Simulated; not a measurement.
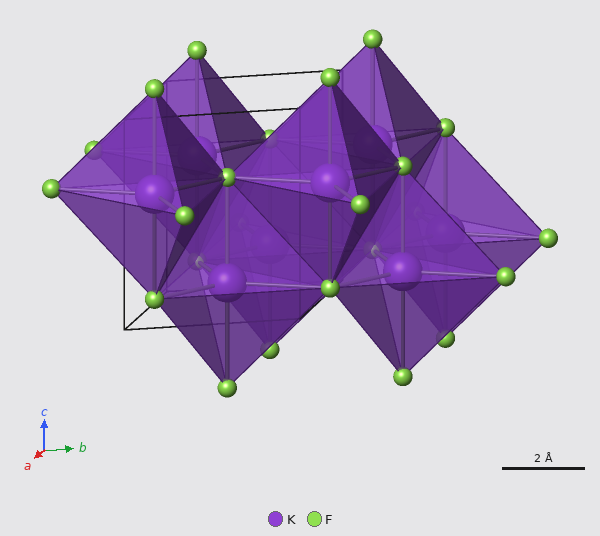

The structure (polyhedral view of the cell of the calculation, repeated 2 × 2 × 1, seen slightly off an axis; polyhedra are completed across the faces of the cell).

**Run report: KF, single-point calculation**

- system: KF (P6₃/mmc, 4 atoms in the cell)
- method: DFT, PBEsol, plane waves, PAW, no spin polarisation

The structure was built on a prototype by a generator. The geometry comes from this level: r2SCAN. It belongs to a series of runs on one base structure; here: drawn settings.

What the program printed:
```
Engine: dft, aarch64-unknown-linux-gnu
Pseudopotentials: kind: paw
Pseudopotential: K, paw, valence charge 9, recommended cutoff 420 eV (normal), K.paw
Pseudopotential: F, paw, valence charge 7, recommended cutoff 420 eV (normal), F.paw
Functional definition: PBEsol
  exchange = pbesol_x
  correlation = pbesol_c
Crystal: 4 atoms, lattice volume = 91.823 Å³
Basis set: ecut = 420 eV, 1835 PW (Γ)
Bands: 20, of which v1, the nominal top of the filled ones, is band 16 counted from 1 (15 counted from 0)
Symmetry: 24 space group operations
Space group: P63/mmc (ITA 194), of the structure as read, at distance tolerance 4.5e-5 Å
k-points: 21 of 144
Non-local potential: K, projectors of the file, l = 0: 3, l = 1: 2, l = 2: 2
Non-local potential: F, projectors of the file, l = 0: 2, l = 1: 2, l = 2: 1
PAW form: soft (Blöchl's): semilocal exchange-correlation on the pseudo side does not see the compensation charge
PAW frozen core: K, regenerated for the run's functional, and the local potential with it (the file was generated under x = pbe(κ = 0.804, μ = 0.2195149727645171), c = pbe(β = 0.06672455060314922))
PAW frozen core: F, regenerated for the run's functional, and the local potential with it (the file was generated under x = pbe(κ = 0.804, μ = 0.2195149727645171), c = pbe(β = 0.06672455060314922))
PAW one-centre angular grid: K, 110 points (default); XC on 64 Gauss nodes
PAW one-centre angular grid: F, 110 points (default); XC on 64 Gauss nodes
Initial density: superposition of atomic densities (neutral atoms: chi_scale 0, normalization atom), corrected by the library's trained network
Initial wavefunctions: pseudopotential atomic-orbital guess
Functional: x = pbesol(κ = 0.804, μ = 0.12345679012345678), c = pbesol(β = 0.046)
SCF iter   1: F=—  HF=-4638.053452 eV  |F-HF|=—  |Δ(HF+E_count)|=         —  Δρ=8.54e-3  dr2=4.06e-2  ethr=1.77e-3  ⟨swp⟩=4.9  Hψ=1827  notcnv=0  defer=36
preconditioner: auto → Resta (q_TF=auto, 2.289 Å⁻¹)  ε∞=2.7  [insulator: Δε(μ)=5.215 eV  Ē_g=15.772 eV  n_scr=20 (ndim 8)  ℏωp=20.5 eV  f_vac=0.265  ε∞_Penn≈2.7]
SCF iter   2: F=—  HF=-4638.042592 eV  |F-HF|=—  |Δ(HF+E_count)|=   1.09e-2  Δρ=2.51e-3  dr2=3.27e-3  ethr=1.27e-4  ⟨swp⟩=2.0  Hψ=924  notcnv=0  defer=42
SCF iter   3: F=—  HF=-4638.042015 eV  |F-HF|=—  |Δ(HF+E_count)|=   5.77e-4  Δρ=6.74e-4  dr2=2.80e-4  ethr=1.02e-5  ⟨swp⟩=2.0  Hψ=708  notcnv=0  defer=42
SCF iter   4: F=—  HF=-4638.042367 eV  |F-HF|=—  |Δ(HF+E_count)|=   3.52e-4  Δρ=1.36e-4  dr2=1.76e-5  ethr=8.76e-7  ⟨swp⟩=3.0  Hψ=751  notcnv=0  defer=42
SCF iter   5: F=—  HF=-4638.042446 eV  |F-HF|=—  |Δ(HF+E_count)|=   7.88e-5  Δρ=2.41e-5  dr2=9.43e-7  ethr=5.50e-8  ⟨swp⟩=2.0  Hψ=708  notcnv=0  defer=39
SCF iter   6: F=—  HF=-4638.042448 eV  |F-HF|=—  |Δ(HF+E_count)|=   1.96e-6  Δρ=6.13e-6  dr2=2.69e-8  ethr=2.95e-9  ⟨swp⟩=2.0  Hψ=714  notcnv=0  defer=6
SCF iter   7: F=—  HF=-4638.042448 eV  |F-HF|=—  |Δ(HF+E_count)|=   3.20e-8  Δρ=7.92e-7  dr2=4.96e-10  ethr=8.39e-11  ⟨swp⟩=2.1  Hψ=679  notcnv=0  defer=7
SCF iter   8: F=-4638.042448 eV  HF=-4638.042448 eV  |F-HF|=1.82e-11  |Δ(HF+E_count)|=  6.85e-10  Δρ=1.23e-7  dr2=8.76e-12  ethr=1.00e-12  ⟨swp⟩=3.7  Hψ=1943  notcnv=0
SCF 1 converged in 8 iterations: F = -4638.042448 eV  dr2 = 8.76e-12
  greatest PAW one-centre occupation: 0.987 electrons in one spin orbital (limit 2), on the K atom at site 1 (counted from 0), in its partial waves of l = 0
```

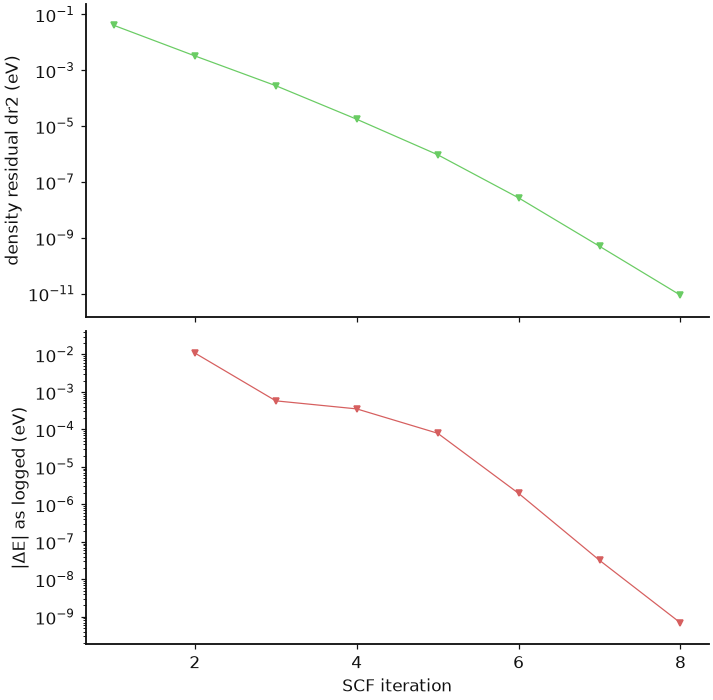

Convergence of the self-consistent field: density residual dr2 and size of the energy change against the SCF iteration. The residual falls at every step.

```
NSCF: frozen V_eff on 21 k-points
output.optics: what the bands over the 69 summed would add to eps1, eps2 and the energy-loss function is held between a lower and an upper bound (8 Lanczos steps). eps1, eps2 and their loss function (loss_summed_bands) are given on every row as the summed bands alone make them. Along an axis, on a row where the two bounds hold the loss function to about 1 % of the greater of itself and 0.5 % of |1/eps|, its cell (loss_completed) is given, with the completed eps1 and eps2 that it is formed of (a cell that is left empty reads nan in the table and null in the record). The two bounds hold it so along every axis on all 146 rows up to 15.000 eV. Under auto the run first worked up to 28.497 eV and, since the loss function's greatest value, with its upper flank down to half of it, did not stand under that energy, then up to 29.086 eV. The run works to bound the rows up to 29.086 eV and no higher ones: a peak of the loss function over that energy may be left empty with no warning. To have the run work for it, set output.optics.bands.spectra_wanted_up_to to a higher energy. perfect_screening_sum, loss_f_sum_n_eff and, beside carriers, perfect_screening_limit are those of loss_summed_bands: over the bounded function the two sums would run over rows that are not all bounded, and lack what the bands left out lay past the top of the energy grid. Bounded is said of the bands left out alone, which are those that the basis at basis.ecutwfc holds: it says nothing of that cutoff, of the k-point mesh, of what the sum inside its cells errs by (eps2_relative_error), of the factors of all_electron_strengths, nor of how far the SCF is converged
SCF converged after 8 iterations
Free energy (F): -4638.042448 eV
Harris-Foulkes:  -4638.042448 eV  (|F-HF|=1.82e-11)
Internal energy: -4638.042448 eV  (E = F + TS)
E sigma→0 (E₀):  -4638.042448 eV
Fermi energy:    0.132763 eV
--- Per-component energies (eV) ---
  E_band       = -292.146667
  E_kinetic    = 922.268493
  E_local      = -2608.161522  (includes V_loc(G=0)·N_el)
  E_nonlocal   = 174.462205
  E_hartree    = 971.016097
  E_xc         = -426.331343
  E_vxc        = -532.865495  (∫ρ·V_xc dr)
  E_paw        = -1910.500901  (= ΣΔE_a)
  E_vpaw       = -189.886520  (= ΣTr[D̂ρ^β])
  E_aug_tail   = 0.004040  (compensation charges beyond the density's cutoff)
  E_ewald      = -1761.100172
  E_core_change = 0.300656  (= ΣΔE_core)
  E_smearing   = -0.000000  (= −TS)
  E_closure    = -0.000000  (closes the sum)
  Σ components = -4638.042448   (vs F -4638.042448, Δ=0.00e0)
--- Band table (eV; the first three rows and the last of 21) ---
  k-point 0: bands = ["-25.8912", "-25.7734", "-18.4267", "-18.4008", "-9.7451", "-9.5162", "-9.5162", "-9.3247", "-9.3247", "-9.2138", "-0.1838", "-0.1838", "-0.1752", "-0.1752", "-0.0223", "0.1328", "5.5599", "10.0792", "10.5676", "10.5676"]
  k-point 1: bands = ["-25.8725", "-25.7891", "-18.4386", "-18.4197", "-9.5976", "-9.4875", "-9.4875", "-9.3520", "-9.3520", "-9.2163", "-0.1991", "-0.1973", "-0.1973", "-0.1904", "-0.1904", "-0.1220", "6.0338", "8.7645", "10.6633", "10.6633"]
  k-point 2: bands = ["-25.8293", "-25.8293", "-18.4444", "-18.4444", "-9.4190", "-9.4190", "-9.4190", "-9.4190", "-9.3332", "-9.3332", "-0.3667", "-0.3667", "-0.2081", "-0.2081", "-0.2081", "-0.2081", "7.1929", "7.1929", "11.0469", "11.0469"]
  k-point 20: bands = ["-25.8113", "-25.8113", "-18.5081", "-18.5081", "-9.5159", "-9.5159", "-9.4096", "-9.4096", "-9.2212", "-9.2212", "-0.5139", "-0.5139", "-0.1733", "-0.1733", "-0.0288", "-0.0288", "8.1623", "8.1623", "10.4784", "10.4784"]
```

File rho_z.tsv:
```
# z_ang	rho[e/angstrom^3]
# format = dft-planar-average/11
# lattice	4.484715733	0.000000000	0.000000000
# lattice	-2.242357867	3.883877754	0.000000000
# lattice	0.000000000	0.000000000	5.271694995
# sites	4
# site	19	-0.000000000	2.589251836	1.317923749
# site	19	2.242357867	1.294625918	3.953771246
# site	9	2.242357867	1.294625918	1.317923749
# site	9	-0.000000000	2.589251836	3.953771246
0.000000	3.262066e-2
0.146436	3.844692e-2
0.292872	5.834531e-2
0.439308	9.990236e-2
0.585744	1.752506e-1
0.732180	2.962129e-1
0.878616	4.700472e-1
1.025052	6.759444e-1
1.171488	8.482838e-1
1.317924	9.154612e-1
1.464360	8.482838e-1
1.610796	6.759444e-1
1.757232	4.700472e-1
1.903668	2.962129e-1
2.050104	1.752506e-1
2.196540	9.990236e-2
2.342976	5.834531e-2
2.489412	3.844692e-2
2.635847	3.262066e-2
2.782283	3.844692e-2
2.928719	5.834531e-2
3.075155	9.990236e-2
3.221591	1.752506e-1
3.368027	2.962129e-1
3.514463	4.700472e-1
3.660899	6.759444e-1
3.807335	8.482838e-1
3.953771	9.154612e-1
4.100207	8.482838e-1
4.246643	6.759444e-1
4.393079	4.700472e-1
4.539515	2.962129e-1
4.685951	1.752506e-1
4.832387	9.990236e-2
4.978823	5.834531e-2
5.125259	3.844692e-2
```

File v_z.tsv:
```
# z_ang	v_es[eV]	v_tot[eV]
# format = dft-planar-average/11
# xc	pbesol
# density_cutoff_ev	1680
# datasets	K=:simpson_from_first_knot:soft:shift=-322793	F=:simpson_from_first_knot:soft:shift=-301354
# lattice	4.484715733	0.000000000	0.000000000
# lattice	-2.242357867	3.883877754	0.000000000
# lattice	0.000000000	0.000000000	5.271694995
# sites	4
# site	19	-0.000000000	2.589251836	1.317923749
# site	19	2.242357867	1.294625918	3.953771246
# site	9	2.242357867	1.294625918	1.317923749
# site	9	-0.000000000	2.589251836	3.953771246
0.000000	5.842080e0	1.443165e0
0.146436	5.773762e0	1.325126e0
0.292872	5.555114e0	5.163314e-1
0.439308	5.062421e0	-9.187711e-1
0.585744	4.164888e0	-2.811019e0
0.732180	2.485400e0	-5.577942e0
0.878616	4.155174e-1	-8.637684e0
1.025052	-1.355272e0	-1.122863e1
1.171488	-2.527004e0	-1.291644e1
1.317924	-2.908594e0	-1.348909e1
1.464360	-2.527004e0	-1.291644e1
1.610796	-1.355272e0	-1.122863e1
1.757232	4.155174e-1	-8.637684e0
1.903668	2.485400e0	-5.577942e0
2.050104	4.164888e0	-2.811019e0
2.196540	5.062421e0	-9.187711e-1
2.342976	5.555114e0	5.163314e-1
2.489412	5.773762e0	1.325126e0
2.635847	5.842080e0	1.443165e0
2.782283	5.773762e0	1.325126e0
2.928719	5.555114e0	5.163314e-1
3.075155	5.062421e0	-9.187711e-1
3.221591	4.164888e0	-2.811019e0
3.368027	2.485400e0	-5.577942e0
3.514463	4.155174e-1	-8.637684e0
3.660899	-1.355272e0	-1.122863e1
3.807335	-2.527004e0	-1.291644e1
3.953771	-2.908594e0	-1.348909e1
4.100207	-2.527004e0	-1.291644e1
4.246643	-1.355272e0	-1.122863e1
4.393079	4.155174e-1	-8.637684e0
4.539515	2.485400e0	-5.577942e0
4.685951	4.164888e0	-2.811019e0
4.832387	5.062421e0	-9.187711e-1
4.978823	5.555114e0	5.163314e-1
5.125259	5.773762e0	1.325126e0
```

File optics_head.txt:
```
# E[eV]	eps2_xx	eps2_yy	eps2_zz	eps2_xy	eps2_xz	eps2_yz	eps1_xx	eps1_yy	eps1_zz	eps1_xy	eps1_xz	eps1_yz	loss_summed_bands_xx	loss_summed_bands_yy	loss_summed_bands_zz	eps1_completed_xx	eps1_completed_yy	eps1_completed_zz	eps2_completed_xx	eps2_completed_yy	eps2_completed_zz	loss_completed_xx	loss_co
# format = dft-optics/6
# eps_inf(xx yy zz) = 1.803434 1.803434 1.805273
# eps_inf_bands = all
# eps_inf_summed_bands(xx yy zz) = 1.774064 1.774064 1.775403
# eps_inf_completed(xx yy zz) = 1.803434 1.803434 1.805273
# k_sum = mesh_points (output.optics.kdotp_interpolation: off)
# eps_inf_relative_error = 0.0053
# f_sum_n_eff(xx yy zz) = 19.445416 19.445416 19.370913 of n_electrons = 32.000000
# f_sum_n_eff_momentum_only(xx yy zz) = 19.292951 19.292951 19.226473
# loss_f_sum_n_eff(xx yy zz) = 21.945870 21.945870 21.877311
# perfect_screening_sum(xx yy zz) = 0.436323 0.436323 0.436748
# perfect_screening_sum_on_rows(xx yy zz) = 0.436201 0.436201 0.437132
# the maxima of the summed bands' own loss function (the loss_summed_bands columns) are measured between the rows too: peak_sampling_summed_bands says what part of their heights the rows count for, and missed_extrema_summed_bands lists those of which they count for under four fifths, the half width
# peak_sampling_summed_bands_xx(least_part_sampled least_sampled_at_ev n_extrema n_missed) = 8.003149e-1 8.248933646919644 16 0
# peak_sampling_summed_bands_yy(least_part_sampled least_sampled_at_ev n_extrema n_missed) = 8.003149e-1 8.248933646919644 16 0
# peak_sampling_summed_bands_zz(least_part_sampled least_sampled_at_ev n_extrema n_missed) = 8.152592e-1 14.450660016209765 18 0
# peak_sampling_completed and missed_extrema_completed say the same of the loss function that is bounded in the bands left out (the loss_completed columns), of its maxima between two points that are bounded alone
# peak_sampling_completed_xx(least_part_sampled least_sampled_at_ev n_extrema n_missed) = 8.006781e-1 8.248873652634733 16 0
# peak_sampling_completed_yy(least_part_sampled least_sampled_at_ev n_extrema n_missed) = 8.006781e-1 8.248873652634733 16 0
# peak_sampling_completed_zz(least_part_sampled least_sampled_at_ev n_extrema n_missed) = 8.378063e-1 14.448248252991313 18 0
# n_bands = 69
# n_bands_set_by = photon_energy
# the loss_summed_bands columns' heights are not shown to be converged in n_bands (drawn for output.optics.bands)
# valid_up_to_ev = 39.752918
# least_direct_gap_ev = 5.427136e0 at k(fractional) = 0.000000 0.000000 0.000000, k_point = 0, channel = 0, bands = 15 16 (counted from 0)
# evaluated_top_ev = 69.500000
# all_electron_strengths = true
# band_completion = completed
# the eps1, eps2 and loss_summed_bands columns, and eps_inf_summed_bands or eps1_interband_at_0, are the summed bands' own on every row. eps_inf is eps_inf_completed where that is given along all three axes. loss_summed_bands is the loss function of that eps1 and eps2 (beside carriers the total's).
# response = whole
# tolerance = 0.01
# method = lanczos_chains
# lanczos_steps = 8
# chains_run = together
# ended_by = wanted_rows_settled
# boundable_up_to_ev = 39.902912
# wanted_up_to_ev = 29.085714
# the run works to bound the rows up to wanted_up_to_ev and no higher ones, so that a peak of the completed columns over that energy may read nan with no warning: a higher spectra_wanted_up_to under output.optics.bands (a deck at auto types it in the place of auto) has the run work for it too
# bound_at_0(xx yy zz) = bounded bounded bounded
# rows_by_bound_xx(bounded bounds_too_wide limited_by_band_error limited_by_mesh_spread above_boundable_range not_finite) = 146 0 0 0 0 0
# rows_by_bound_yy(bounded bounds_too_wide limited_by_band_error limited_by_mesh_spread above_boundable_range not_finite) = 146 0 0 0 0 0
# rows_by_bound_zz(bounded bounds_too_wide limited_by_band_error limited_by_mesh_spread above_boundable_range not_finite) = 146 0 0 0 0 0
# bounded_ranges_ev_xx = 0.500000-15.000000
# bounded_ranges_ev_yy = 0.500000-15.000000
# bounded_ranges_ev_zz = 0.500000-15.000000
```

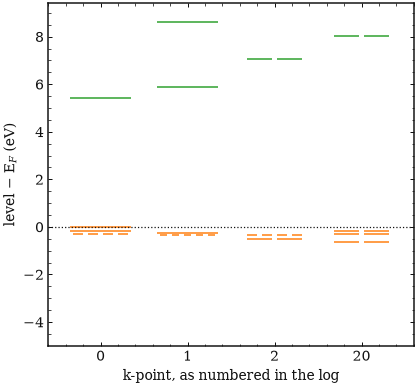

Kohn–Sham levels near the Fermi level (dotted) at the few k-points that the log prints; levels within 0.02 eV of each other stand side by side. Among these points the highest filled and lowest empty levels are 5.43 eV apart, which is the gap on the mesh.

This output came from the following input.

Input:
```yaml
crystal:
  lattice:
    - [4.4847157331, 0.0, 0.0]
    - [-2.2423578666, 3.8838777536, 0.0]
    - [0.0, 0.0, 5.2716949952]
  atoms:
    - { symbol: K, position: [0.3333333333, 0.6666666667, 0.25] }
    - { symbol: K, position: [0.6666666667, 0.3333333333, 0.75] }
    - { symbol: F, position: [0.6666666667, 0.3333333333, 0.25] }
    - { symbol: F, position: [0.3333333333, 0.6666666667, 0.75] }
kpoints:
  mp_grid: { grid: [6, 6, 4] }
hamiltonian:
  xc: pbesol
scf:
  occupations: { method: fixed }
output:
  optics:
    e_range: [0.5, 15]
    de: 0.1
    sigma: 0.05
    scissors: 2.5
    scheme: fermi_dirac
    bands: auto
    kdotp_interpolation: "off"
  write_density: true
  write_potential: true
  elf: true
  volumetric_format: npy
```

Run as:
```bash
dft run input.yaml --threads 4 --pin off --max-ram 3686MiB --backend cpu --events-out ev --progress --plain --runs-dir out
```

Key numbers:

```json
{"quantity": "outcome", "value": "converged"}
{"quantity": "space group (tolerance 0.01 Å)", "value": "P6₃/mmc (194)"}
{"quantity": "electrons treated", "value": "32"}
{"quantity": "free energy", "value": "−4638.0424 eV"}
{"quantity": "Fermi energy", "value": "0.133 eV"}
{"quantity": "gap on the k-point mesh", "value": "5.43 eV"}
{"quantity": "hardware", "value": "4 threads of Arm Neoverse V2, 24 GiB of memory available, shared host"}
{"quantity": "wall time", "value": "5.9 s (CPU time 21 s)"}
{"quantity": "peak memory", "value": "0.39 GiB"}
```

Remarks:

Settings chosen away from the usual ones: drawn settings.
